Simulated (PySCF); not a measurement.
# CH7FOSi: frequency calculation

The run: frequency calculation of CH7FOSi. Method and program: RKS PBE0-D4/def2-TZVP, density fitting (PySCF 2.14.0).

The geometry is a transition state. The reaction was set up to form Si1–C7 and F2–H6 and to break Si1–F2 and H6–C7 (atoms counted from 1 in the order of the input); sticks are drawn by distance alone. The geometry comes from this level: PBE0-D4/def2-TZVP.

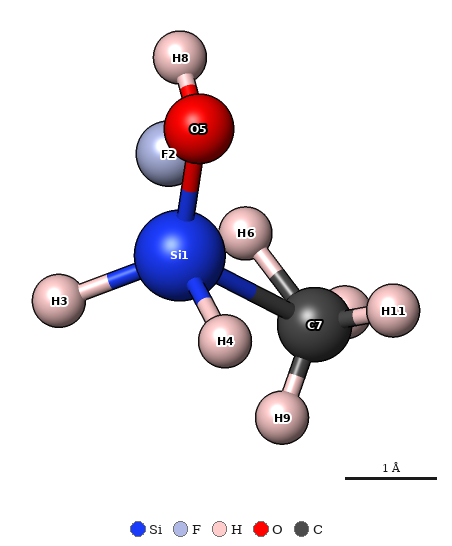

Figure 1. The input geometry (ball-and-stick view, seen at a tilt; atoms are numbered from 1 in the order of the input).

### The input
```python
import json, numpy as np
from pyscf import gto, scf, dft, mp, cc
EV, BOHR = 27.211386245988, 0.529177210903
mol = gto.M(atom="""
Si -0.601413 0.308659 -0.568530
F 1.369091 0.625875 -0.812723
H -0.552226 -0.271970 -1.926096
H -1.904671 -0.124218 0.007000
O -0.735391 1.916713 -0.302178
H 1.027857 -0.184688 0.035181
C 0.328053 -0.965031 0.825604
H 0.044167 2.419475 -0.551066
H -0.196031 -1.854560 0.475026
H 1.346340 -1.292753 1.082401
H -0.125775 -0.577502 1.735380
""", basis="def2-tzvp", charge=0, spin=0, max_memory=8670, verbose=0)
def mean_field(mol, dm=None):
    mf = dft.RKS(mol, xc="pbe0").density_fit()
    mf.conv_tol = 1e-9; mf.grids.level = 4
    mf.kernel(dm0=dm)
    if not mf.converged: mf = mf.newton().run(mf.mo_coeff, mf.mo_occ)
    assert mf.converged
    return mf
def d4(mol):
    from pyscf.dispersion.dftd4 import DFTD4Dispersion
    real = gto.M(atom=[(mol.atom_pure_symbol(i), mol.atom_coord(i)) for i in range(11)], unit='B', charge=mol.charge, spin=None, basis='def2-svp', verbose=0)
    r = DFTD4Dispersion(real, xc="pbe0", atm=True).get_dispersion(grad=True); return r["energy"], r["gradient"]
def energy_and_gradient(mol, dm=None):
    mf = mean_field(mol, dm); e, g = d4(mol)
    return mf, (mf.e_tot + e) * EV, (mf.nuc_grad_method().kernel()[:11] + g) * EV / BOHR
out = {}
from pyscf.hessian import thermo
mf = mean_field(mol); n = mol.natm; h = mf.Hessian().kernel(); x0 = mol.atom_coords()
for i in range(n):
    for a in range(3):
        g = []
        for s in (1, -1):
            x = x0.copy(); x[i, a] += s * 0.005; g.append(d4(mol.set_geom_(x, unit='B', inplace=False))[1])
        h[i, :, a, :] += (g[0] - g[1]) / 0.01
for i in range(n): h[i, i] -= h[i].sum(0)  # translational sum rule: the analytic Hessian lacks the grid's response
w = thermo.harmonic_analysis(mol, h, imaginary_freq=False)['freq_wavenumber']; r = w[w > 0] * 1.239842e-4; T = [298.15, 498.15, 698.15, 898.15]
print("Vibrations: " + " ".join(f"{a:.2f}" for a in w) + f" cm⁻¹, zero-point energy {r.sum() / 2:.6f} eV")
A = [r.sum() / 2 + 8.617333e-5 * t * np.log(1 - np.exp(-r / 8.617333e-5 / t)).sum() for t in T]
out.update(energy=(mf.e_tot + d4(mol)[0]) * EV, converged=True, hessian=(h.transpose(0, 2, 1, 3).reshape(3 * n, -1) * EV / BOHR**2).round(5).tolist(), temperatures=T, free_energy=A)
out['s2'] = mf.spin_square()[0]; out['nelec'] = mol.nelec
print(f"Total energy {out['energy']:.6f} eV, <S^2> {out['s2']:.4f}")
json.dump(out, open("out.json", "w"), default=float)
```

Launch command:
```bash
OMP_NUM_THREADS=4 python run.py
```

### Log
```
Vibrations: -924.27 132.50 275.67 314.76 399.75 451.78 496.70 520.69 650.61 693.63 769.69 847.41 898.99 989.57 1038.42 1057.62 1250.96 1272.20 1400.05 1437.44 1715.58 2192.68 2257.93 3027.59 3127.72 3188.64 3894.09 cm⁻¹, zero-point energy 2.126495 eV
Total energy -13786.305364 eV, <S^2> 0.0000
```

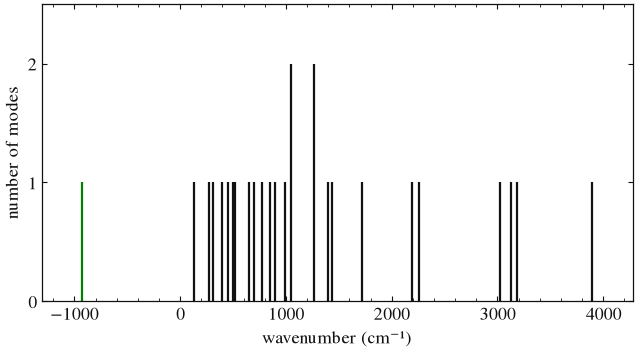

Figure 2. Harmonic vibrational wavenumbers from the force constants; neighbouring modes closer than 22 cm⁻¹ are counted in one stick, and imaginary ones are drawn at negative wavenumbers. 27 modes from 924i to 3894 cm⁻¹, 1 imaginary beyond 8i (924i cm⁻¹): a first-order saddle point, if the geometry is stationary.

### Results in brief

```json
{"quantity": "outcome", "value": "converged"}
{"quantity": "total energy", "value": "−13786.3054 eV"}
{"quantity": "hardware", "value": "4 threads of Arm Neoverse V1, 23 GiB of memory available, shared host"}
{"quantity": "wall time", "value": "5.9 min (CPU time 22 min)"}
{"quantity": "peak memory", "value": "2.4 GiB"}
```
